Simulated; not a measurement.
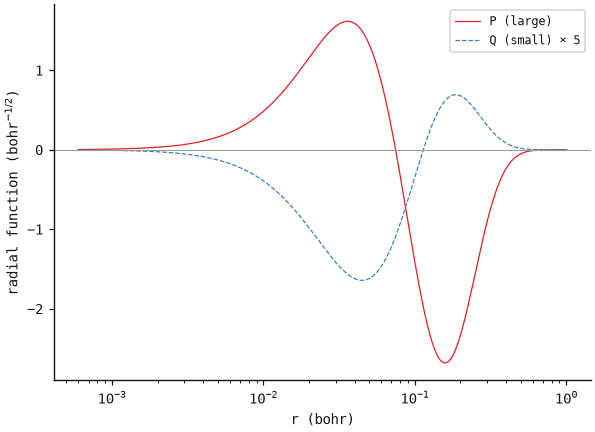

Po⁵⁵⁺ (Z = 84, 29 electrons) in the configuration [Ar] 3d10 4s1. Theory: Dirac Kohn-Sham, Slater X-alpha with alpha = 0.94, spin-unpolarised, spherical densities, point nucleus (computed with the in-house radial solver).

```
Z 84
configuration [Ar] 3d10 4s1
relativity Dirac
functional xalpha 0.94
spin unpolarised
j_filling energy
nucleus point
c 137.035999084
```

The plot shows the large and small radial components of one occupied spinor.

Q: Which spinor (n, l, j) is it?

Answer: It is 3p3/2. The spinor has κ = −2: the large component has l = 1 and 1 radial node (r = 0.0746 bohr), the small one has l = 2. The small component carries 0.76 % of the norm; ⟨r⟩ = 0.170 bohr and the eigenvalue is −6256 eV. The nodes of P give n − l − 1 and its extent picks the shell; Q has as many nodes as P for κ < 0 and one more for κ > 0.

Timing: the run behind this took 0.06 s of wall time on one thread (processor not recorded).
